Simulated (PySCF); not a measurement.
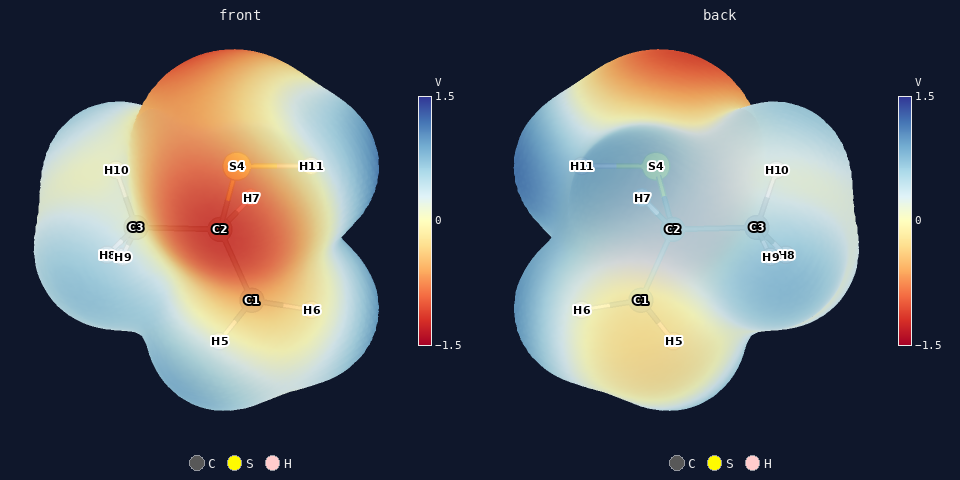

Figure. C$_{3}$H$_{7}$S (doublet). The molecular electrostatic potential painted on the density surface at 0.002 e/bohr³, seen from the front and from behind; red is negative and blue positive.

Geometry: GFN2-xTB.

These are results of PySCF, UKS B3LYP, pcH-1 on C H S, non-relativistic, mean-field spin-orbit, GIAO, not measurements.

```xyz
11

C     1.3361    0.1358    0.2266
C     0.0032    0.2721   -0.2473
C    -0.7389   -1.0064   -0.5656
S    -0.9996    1.0741    1.2717
H     1.6212   -0.7341    0.7887
H     2.0131    0.9702    0.2187
H    -0.1320    1.0362   -1.0113
H    -0.6657   -1.7041    0.2654
H    -0.3031   -1.4671   -1.4507
H    -1.7891   -0.8022   -0.7584
H    -0.3396    2.2281    1.2362
```

Question: Where is the surface potential most negative and most positive?

Answer: The most negative region (about −1.2 V, or −28 kcal/mol for a unit charge) lies over S4, the most positive (about +1.1 V, or +25 kcal/mol for a unit charge) over H11.

The PySCF run behind this (11 atoms in its input) took 54 s of wall time on one thread of Intel Xeon at 2.5 GHz, with a peak memory of 0.7 GiB. The host was shared with other jobs.
